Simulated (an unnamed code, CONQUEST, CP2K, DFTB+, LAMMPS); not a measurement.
# CONQUEST runs on InP with crystalline order left by the classical run (72 atoms)

How do the settings of CONQUEST change the result for InP with crystalline order left by the classical run (72 atoms)? A plane-wave run serves as the yardstick.

Main program and level: CONQUEST 1.3; the method is named at each step.

## 1. The starting structure

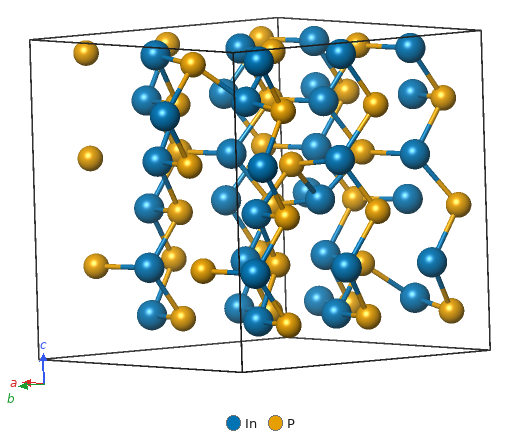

The starting structure, seen from a free direction (indium blue, phosphorus orange). Bonds to atoms that aren't drawn are left out. Some periodic images of atoms are drawn too.

The cell holds 72 atoms: 36 In and 36 P. Cell: a = 12.491 Å, b = 12.491 Å, c = 12.491 Å, α = 90.0°, β = 90.0°, γ = 90.0°. 72 atoms (36 In, 36 P) placed at random at 4.47 g/cm³, melted at 2500 K for 10 ps at fixed volume with the Vashishta potential (Branicio, Rino, Gan and Tsuzuki, J. Phys.: Condens. Matter 21, 095002 (2009)). Quenched from 2500 K to 300 K at 20 K/ps and fixed volume, annealed at 1000 K for 50 ps, held 5 ps, then minimised at fixed cell.

The yardstick, on the same geometry:

| Property | Result |
| --- | --- |
| method | Kohn-Sham DFT, PBE, PAW, plane waves (unnamed code); cutoff 420 eV, Γ point, fermi-dirac smearing of 0.05 eV; PAW set soft_2 |
| r.m.s. force component | 0.1616 eV/Å |
| longest force | 0.4971 eV/Å |
| pressure | -2.486 GPa |
| SCF cycles | 10 |
| time | 19 s on 4 threads of Intel Xeon Platinum 8559C (Emerald Rapids), shared host |
| CPU time | 68 s |

## 2. PBE, grid 80 Ha

Method: Kohn-Sham DFT, PBE, norm-conserving pseudopotentials, pseudo-atomic orbitals (double zeta with polarisation), diagonalisation.

The .ion files beside the input carry potential, basis and functional.

Conquest_input

```
IO.Title cell
IO.Coordinates coords.dat
IO.FractionalAtomicCoords T
IO.Iprint 1
General.NumberOfSpecies 2
AtomMove.TypeOfRun static
AtomMove.CalcStress T
Grid.GridCutoff 80
DM.SolutionMethod diagon
SC.MaxIters 100
SC.LinearMixingFactor 0.1
SC.KerkerPreCondition T
minE.SCTolerance 1e-06
Diag.kT 0.001837
Diag.MPMesh T
Diag.GammaCentred T
Diag.MPMeshX 1
Diag.MPMeshY 1
Diag.MPMeshZ 1
%block ChemicalSpeciesLabel
1 114.818 In
2 30.974 P
%endblock
```

coords.dat

```
23.604380 0.000000 0.000000
0.000000 23.604380 0.000000
0.000000 0.000000 23.604380
72
0.30389 0.67570 0.46026 1 T T T
0.10719 0.84798 0.29355 1 T T T
0.60604 0.17774 0.95491 1 T T T
0.83449 0.67384 0.45673 1 T T T
0.09918 0.50226 0.62595 1 T T T
0.07301 0.50833 0.29071 1 T T T
0.36665 0.36771 0.48223 1 T T T
0.07563 0.50526 0.95851 1 T T T
0.58838 0.83596 0.62413 1 T T T
0.32866 0.34563 0.12561 1 T T T
0.38041 0.00392 0.45807 1 T T T
0.30961 0.70070 0.81317 1 T T T
0.13594 0.17582 0.95176 1 T T T
0.58096 0.83829 0.95706 1 T T T
0.81250 0.00801 0.79038 1 T T T
0.30852 0.67689 0.12450 1 T T T
0.61037 0.17710 0.62021 1 T T T
0.82060 0.01227 0.12216 1 T T T
0.05579 0.17825 0.28493 1 T T T
0.55825 0.51728 0.29132 1 T T T
0.63619 0.84235 0.29063 1 T T T
0.36911 0.34102 0.78778 1 T T T
0.31880 0.03632 0.15363 1 T T T
0.34333 0.00127 0.78713 1 T T T
0.13054 0.17381 0.61965 1 T T T
0.83140 0.67472 0.79412 1 T T T
0.86027 0.01290 0.45938 1 T T T
0.83458 0.67487 0.12285 1 T T T
0.55730 0.51504 0.95702 1 T T T
0.57912 0.17780 0.28678 1 T T T
0.62634 0.50702 0.62460 1 T T T
0.86172 0.34144 0.45781 1 T T T
0.86020 0.33941 0.79091 1 T T T
0.80233 0.34900 0.12288 1 T T T
0.06353 0.84619 0.95887 1 T T T
0.06256 0.84346 0.62668 1 T T T
0.11378 0.05814 0.12248 2 T T T
0.86885 0.55262 0.28875 2 T T T
0.30578 0.52776 0.60525 2 T T T
0.10194 0.72245 0.79366 2 T T T
0.85914 0.89026 0.95665 2 T T T
0.59629 0.39412 0.12494 2 T T T
0.83211 0.54833 0.62549 2 T T T
0.35020 0.55488 0.95891 2 T T T
0.61691 0.05231 0.12273 2 T T T
0.60840 0.04978 0.78813 2 T T T
0.62672 0.71736 0.79277 2 T T T
0.12174 0.38640 0.12628 2 T T T
0.10475 0.72188 0.12369 2 T T T
0.57189 0.39184 0.45899 2 T T T
0.57186 0.38927 0.78937 2 T T T
0.83908 0.89012 0.29072 2 T T T
0.37225 0.20059 0.27046 2 T T T
0.06847 0.37677 0.79125 2 T T T
0.06589 0.38217 0.45872 2 T T T
0.62996 0.71738 0.45559 2 T T T
[... 12 atom lines left out ...]
0.81468 0.22201 0.62255 2 T T T
0.33893 0.22147 0.95541 2 T T T
0.84883 0.22216 0.28527 2 T T T
0.85763 0.88622 0.62668 2 T T T
```

The run is started by

```bash
$ OMP_NUM_THREADS=1 mpirun -np 2 Conquest > output.txt
```

Numbers of over 12 decimals in the logs are rounded to 6 here.

Conquest_out:

```text
      Simulation cell dimensions:    23.6044 a0 x    23.6044 a0 x    23.6044 a0
        This calculation includes non-local pseudopotentials,
         with a maximum core radius of      8.41238623
    Job title: cell
    Job to be run: static calculation
    Ground state search:
      Support functions represented with PAO basis
      1:1 PAO to SF mapping
      Non-spin-polarised electrons
      Solving for the K matrix using diagonalisation
      Using Fermi-Dirac smearing
    Integration grid size:     96 x   96 x   96
    Integration grid spacing:  0.246 a0 x 0.246 a0 x 0.246 a0
    Number of species:  2
    --------------------------------------------------------
    |   #  mass (au)  Charge (e)  SF Rad (a0)  NSF  Label  |
    --------------------------------------------------------
    |   1    114.818      13.000        8.852   18  In     |
    |   2     30.974       5.000        7.130   13  P      |
    --------------------------------------------------------
          SCF tolerance:                 0.00000100
          SCF iterations:               100
    The calculation will be performed on     2 processes
    The calculation will be performed on     1 thread
    Using the default matrix multiplication kernel
    The functional used will be GGA PBE96
    set_atom_dens: In set_atomic_density, electrons :     648.000000000000
    PulayMixSC: Starting Pulay mixing, A_up =  0.100 A_dn =  0.100
    PulayMixSC: Spin non-polarised calculation.
    PulayMixSC: with Kerker preconditioning, q0 =  0.100
          Harris-Foulkes Energy            :     -2641.078308 Ha
          Free Energy (E-TS)               :     -2641.082760 Ha
    PulayMixSC: Pulay iteration     1 residual:              0.66889E-03
          Harris-Foulkes Energy            :     -2640.858436 Ha
          Free Energy (E-TS)               :     -2640.865302 Ha
    PulayMixSC: Pulay iteration     2 residual:              0.55606E-03
          Harris-Foulkes Energy            :     -2640.418972 Ha
          Free Energy (E-TS)               :     -2640.427222 Ha
    PulayMixSC: Pulay iteration     3 residual:              0.17482E-03
          Harris-Foulkes Energy            :     -2640.412393 Ha
          Free Energy (E-TS)               :     -2640.421005 Ha
    PulayMixSC: Pulay iteration     4 residual:              0.10803E-03
          Harris-Foulkes Energy            :     -2640.410702 Ha
          Free Energy (E-TS)               :     -2640.419243 Ha
    PulayMixSC: Pulay iteration     5 residual:              0.38653E-04
          Harris-Foulkes Energy            :     -2640.410071 Ha
          Free Energy (E-TS)               :     -2640.418563 Ha
    PulayMixSC: Pulay iteration     6 residual:              0.17696E-04
          Harris-Foulkes Energy            :     -2640.410023 Ha
          Free Energy (E-TS)               :     -2640.418485 Ha
    PulayMixSC: Pulay iteration     7 residual:              0.12729E-04
          Harris-Foulkes Energy            :     -2640.409916 Ha
          Free Energy (E-TS)               :     -2640.418407 Ha
    PulayMixSC: Pulay iteration     8 residual:              0.30509E-05
          Harris-Foulkes Energy            :     -2640.409912 Ha
          Free Energy (E-TS)               :     -2640.418405 Ha
    PulayMixSC: Pulay iteration     9 residual:              0.24070E-05
          Harris-Foulkes Energy            :     -2640.409913 Ha
          Free Energy (E-TS)               :     -2640.418402 Ha
    PulayMixSC: Pulay iteration    10 residual:              0.10323E-05
          Harris-Foulkes Energy            :     -2640.409914 Ha
          Free Energy (E-TS)               :     -2640.418402 Ha
    PulayMixSC: Pulay iteration    11 residual:              0.88871E-06
    PulayMixSC: Reached SCF tolerance of  0.88871E-06 after     11 iterations
      | Number of electrons      =       648.001164
      | GS Energy as E-(1/2)TS   =     -2640.414158 Ha
      | Free Energy as E-TS      =     -2640.418402 Ha
      |* Harris-Foulkes energy   =     -2640.409914 Ha
      |* DFT total energy        =     -2640.409915 Ha
    force: Forces on atoms (Ha/a0)
    force:  Atom   X              Y              Z
    force:     1  -0.0014047612   0.0029380585   0.0004566212
    force:     2   0.0007667391  -0.0007534183   0.0003129049
    force:     3  -0.0004638387   0.0006805706  -0.0018547710
    force:     4  -0.0003239217  -0.0021053927  -0.0014896580
    force:     5   0.0028443390  -0.0031988843   0.0004436328
    force:     6  -0.0032672542  -0.0014283881  -0.0030616730
    force:     7   0.0010853507   0.0003211775  -0.0000699526
    force:     8  -0.0022949044  -0.0027478800   0.0005595432
    force:     9  -0.0058539948  -0.0021194125   0.0005550524
    force:    10  -0.0033063974  -0.0011169290  -0.0028384066
    force:    11   0.0022943496   0.0009105455  -0.0023617449
    force:    12  -0.0014541589   0.0009589324  -0.0029522957
    force:    13  -0.0003064474   0.0030540902  -0.0022202216
    force:    14  -0.0053778739  -0.0008751956   0.0002602092
    force:    15  -0.0008116450  -0.0002254501  -0.0004268727
    force:    16  -0.0015897145   0.0018707041  -0.0023826832
    force:    17   0.0020647582  -0.0011875410  -0.0012173285
    force:    18  -0.0023818687   0.0013840353   0.0001587891
    force:    19  -0.0023876339   0.0023268879  -0.0018457335
    force:    20  -0.0025923513   0.0022588504  -0.0015426960
    force:    21  -0.0003724729   0.0028890191   0.0003417590
    force:    22   0.0004429975   0.0003960832  -0.0037374540
    force:    23   0.0009156710   0.0016078084  -0.0012413687
    force:    24  -0.0017594148  -0.0017359737  -0.0005035506
[...]
force:    65   0.0005787890  -0.0010885971  -0.0021316940
    force:    66  -0.0011593700   0.0007541790  -0.0003009560
    force:    67   0.0035426154   0.0049590642   0.0001715399
    force:    68  -0.0008865515   0.0008156871   0.0046205766
    force:    69  -0.0025847928   0.0004082511  -0.0029796383
    force:    70   0.0084280442   0.0030153973   0.0004473581
    force:    71  -0.0029603414   0.0010257698  -0.0061679059
    force:    72   0.0011851854  -0.0019768662   0.0015021533
    force: Maximum force :        0.01082437(Ha/a0) on atom        39 in z direction
    force: Force Residual:        0.00532204 Ha/a0
    force: Total stress:          4.09726429     1.35172314     0.57253075 GPa
    force: Average pressure:     -2.00717273 GPa
    get_E_and_F: Change in energy during last step of electronic optimisation: -0.13529E-05
```

Banners, paths, timers and routine set-up lines are dropped from the logs unmarked, and long logs keep their key lines alone; longer cuts are marked.

Numbers from this run, and their distance from the reference:

| Quantity | Value |
| --- | --- |
| r.m.s. force component | 0.158 eV/Å |
| r.m.s. difference of force components | 44.77 meV/Å |
| longest difference of force vectors | 124.4 meV/Å |
| force difference over r.m.s. force | 27.71 % |
| slope of forces against the reference's | 0.9398 |
| correlation of force components | 0.961 |
| pressure | -2.007 GPa |
| pressure difference | 0.4788 GPa |

This run lies far from the reference in forces at the same functional.

Length of the force difference by element (eV/Å):

| element | atoms | mean | most |
| --- | --- | --- | --- |
| In | 36 | 0.081 | 0.12 |
| P | 36 | 0.071 | 0.092 |

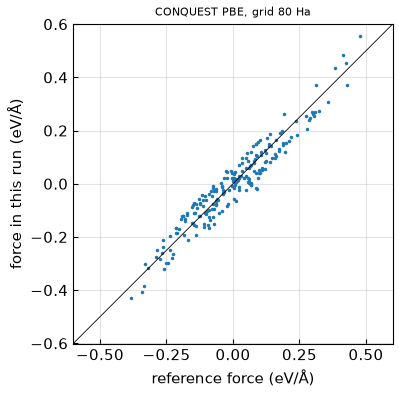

Force components against those of the reference; the line marks equality.

The surroundings of P37, picked at random, nearest first, numbered as they follow in the input and with coordinates relative to it.

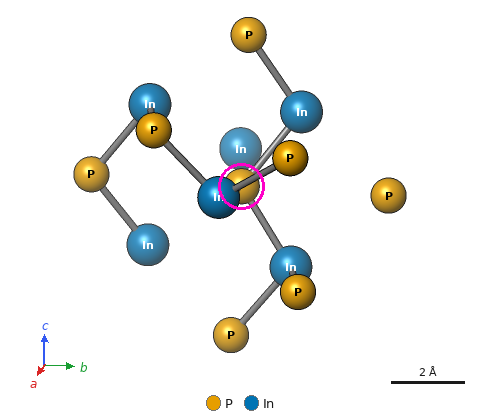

The atoms of the table, within 4.2 Å (arrows a, b, c point along x, y, z); some may hide others; the central atom is ringed.

| atom | x | y | z | distance (Å) | bonds | Fx | Fy | Fz (eV/Å) |
| --- | --- | --- | --- | --- | --- | --- | --- | --- |
| P37 | 0.00 | 0.00 | 0.00 | 0.00 | 3 | -0.385 | 0.002 | -0.284 |
| In23 | 2.56 | -0.27 | 0.39 | 2.60 | 3 | 0.047 | 0.083 | -0.064 |
| In13 | 0.28 | 1.47 | -2.13 | 2.60 | 3 | -0.016 | 0.157 | -0.114 |
| In19 | -0.72 | 1.50 | 2.03 | 2.63 | 3 | -0.123 | 0.120 | -0.095 |
| In2 | -0.08 | -2.63 | 2.14 | 3.39 | 3 | 0.039 | -0.039 | 0.016 |
| In35 | -0.63 | -2.65 | -2.04 | 3.40 | 3 | -0.184 | 0.079 | 0.059 |
| In18 | -3.66 | -0.57 | 0.00 | 3.71 | 3 | -0.122 | 0.071 | 0.008 |
| P68 | 2.52 | -2.13 | 2.17 | 3.95 | 3 | -0.046 | 0.042 | 0.238 |
| P70 | 2.81 | 2.04 | -2.09 | 4.05 | 3 | 0.433 | 0.155 | 0.023 |
| P48 | 0.10 | 4.10 | 0.05 | 4.10 | 3 | 0.261 | 0.268 | 0.127 |
| P53 | 3.23 | 1.78 | 1.85 | 4.12 | 3 | 0.097 | 0.454 | 0.262 |
| P49 | -0.11 | -4.20 | 0.02 | 4.20 | 3 | -0.212 | 0.239 | 0.165 |
| P62 | 0.30 | -0.14 | -4.19 | 4.21 | 3 | 0.020 | -0.406 | -0.107 |
| P66 | -0.60 | -0.01 | 4.17 | 4.21 | 3 | -0.060 | 0.039 | -0.015 |

Forces lie 28 % from the reference's.

## 3. LDA, grid 80 Ha

Method: Kohn-Sham DFT, LDA, norm-conserving pseudopotentials, pseudo-atomic orbitals (double zeta with polarisation), diagonalisation.

The pseudopotential files are exchanged too: the .ion files are now those for LDA.

Conquest_input is that of step 2.

coords.dat is that of step 2.

Conquest_out:

```text
      Simulation cell dimensions:    23.6044 a0 x    23.6044 a0 x    23.6044 a0
        This calculation includes non-local pseudopotentials,
         with a maximum core radius of      8.31263461
    Job title: cell
    Job to be run: static calculation
    Ground state search:
      Support functions represented with PAO basis
      1:1 PAO to SF mapping
      Non-spin-polarised electrons
      Solving for the K matrix using diagonalisation
      Using Fermi-Dirac smearing
    Integration grid size:     96 x   96 x   96
[... lines left out ...]
          Free Energy (E-TS)               :     -2634.539840 Ha
[... lines left out ...]
          Free Energy (E-TS)               :     -2634.345142 Ha
[... lines left out ...]
          Free Energy (E-TS)               :     -2633.946348 Ha
[... lines left out ...]
          Free Energy (E-TS)               :     -2633.927521 Ha
    PulayMixSC: Pulay iteration     9 residual:              0.23256E-05
          Harris-Foulkes Energy            :     -2633.918002 Ha
          Free Energy (E-TS)               :     -2633.927516 Ha
    PulayMixSC: Pulay iteration    10 residual:              0.89663E-06
    PulayMixSC: Reached SCF tolerance of  0.89663E-06 after     10 iterations
      | Number of electrons      =       648.001156
      | GS Energy as E-(1/2)TS   =     -2633.922759 Ha
      | Free Energy as E-TS      =     -2633.927516 Ha
      |* Harris-Foulkes energy   =     -2633.918002 Ha
      |* DFT total energy        =     -2633.918001 Ha
    force: Forces on atoms (Ha/a0)
    force:  Atom   X              Y              Z
    force:     1  -0.0043533865   0.0003225034   0.0000445970
    force:     2   0.0035700037  -0.0034918048   0.0003036833
    force:     3   0.0028146944  -0.0008102433  -0.0017537028
[...]
force:    71  -0.0007970167   0.0027581832  -0.0059999704
    force:    72   0.0031938337  -0.0001608735   0.0011417758
    force: Maximum force :        0.00819871(Ha/a0) on atom        64 in x direction
    force: Force Residual:        0.00602257 Ha/a0
    force: Total stress:          7.80039791     4.88917531     4.45234019 GPa
    force: Average pressure:     -5.71397113 GPa
    get_E_and_F: Change in energy during last step of electronic optimisation:  0.55744E-05
```

Compared with the plane-wave run:

| Property | Result |
| --- | --- |
| r.m.s. force component | 0.1788 eV/Å |
| r.m.s. difference of force components | 63.65 meV/Å |
| longest difference of force vectors | 186.1 meV/Å |
| force difference over r.m.s. force | 39.4 % |
| slope of forces against the reference's | 1.035 |
| correlation of force components | 0.9351 |
| pressure | -5.714 GPa |
| pressure difference | -3.228 GPa |

Against the first run (28 %), the force difference from the reference is 39 %; the model has changed, so this is no error of the program alone.

## 4. PBE, grid 80 Ha, multi-site 10 bohr

Method: Kohn-Sham DFT, PBE, norm-conserving pseudopotentials, pseudo-atomic orbitals (double zeta with polarisation), contracted to multi-site support functions, diagonalisation.

The pseudopotential files are exchanged too: the .ion files are now those for PBE.

Conquest_input: that of step 3 with these lines changed.

```diff
@@ -6,3 +6,3 @@
 AtomMove.TypeOfRun static
-AtomMove.CalcStress T
+AtomMove.CalcStress F
 Grid.GridCutoff 80
@@ -23 +23,14 @@
 %endblock
+Basis.MultisiteSF T
+Multisite.LFD T
+Multisite.LFD.NonSCF T
+%block In
+Atom.NumberOfSupports 9
+Atom.MultisiteRange 10.0
+Atom.LFDRange 10.0
+%endblock
+%block P
+Atom.NumberOfSupports 4
+Atom.MultisiteRange 10.0
+Atom.LFDRange 10.0
+%endblock
```

coords.dat is that of step 3.

The run is started by

```bash
$ OMP_NUM_THREADS=1 mpirun -np 4 Conquest > output.txt
```

Conquest_out:

```text
      Simulation cell dimensions:    23.6044 a0 x    23.6044 a0 x    23.6044 a0
        This calculation includes non-local pseudopotentials,
         with a maximum core radius of      8.41238623
    Job title: cell
    Job to be run: static calculation
    Ground state search:
      Support functions represented with PAO basis
      Multi-site SFs used with local filter diagonalisation
[... lines left out ...]
      Using Fermi-Dirac smearing
[... lines left out ...]
    The functional used will be GGA PBE96
[... lines left out ...]
          Free Energy (E-TS)               :     -2641.058451 Ha
[... lines left out ...]
          Free Energy (E-TS)               :     -2640.840288 Ha
[... lines left out ...]
          Free Energy (E-TS)               :     -2640.400066 Ha
[... lines left out ...]
          Free Energy (E-TS)               :     -2640.390735 Ha
[... lines left out ...]
          Free Energy (E-TS)               :     -2640.390726 Ha
[... lines left out ...]
    PulayMixSC: Reached SCF tolerance of  0.99441E-06 after     10 iterations
      | Number of electrons      =       648.001136
      | GS Energy as E-(1/2)TS   =     -2640.386510 Ha
      | Free Energy as E-TS      =     -2640.390726 Ha
      |* Harris-Foulkes energy   =     -2640.382295 Ha
      |* DFT total energy        =     -2640.382295 Ha
    force: Forces on atoms (Ha/a0)
    force:  Atom   X              Y              Z
    force:     1  -0.0011845266   0.0030459296   0.0005805480
    force:     2   0.0004372737  -0.0006352818   0.0004369158
    force:     3  -0.0005950185   0.0008925179  -0.0017924754
[...]
force:    71  -0.0029066033   0.0008092856  -0.0062496215
    force:    72   0.0011566318  -0.0023277494   0.0015879773
    force: Maximum force :        0.01100603(Ha/a0) on atom        39 in z direction
    force: Force Residual:        0.00535808 Ha/a0
    get_E_and_F: Change in energy during last step of electronic optimisation:  0.35740E-05
```

Numbers from this run, and their distance from the reference:

```
r.m.s. force component                  : 0.1591 eV/Å
r.m.s. difference of force components   : 50.77 meV/Å
longest difference of force vectors     : 142.9 meV/Å
force difference over r.m.s. force      : 31.42 %
slope of forces against the reference's : 0.9353
correlation of force components         : 0.95
```

This run lies far from the reference in forces at the same functional.

Against the first run (28 %), the force difference from the reference is 31 %.

(Part 1 of 2 ends here.)

[Also dropped from logs without a mark: logging warnings of Python, and SIESTA's first energy breakdown and zero terms.]

[Logs are printed without paths, hosts, clocks, repeated set-up lines and the standing remarks that a program may print on its own settings, such as how far it seeks lower states.]

[Hosts, paths, dates, database ids (printed as entryN), source tags and the programs' standing remarks are cut or masked in the printed files.]
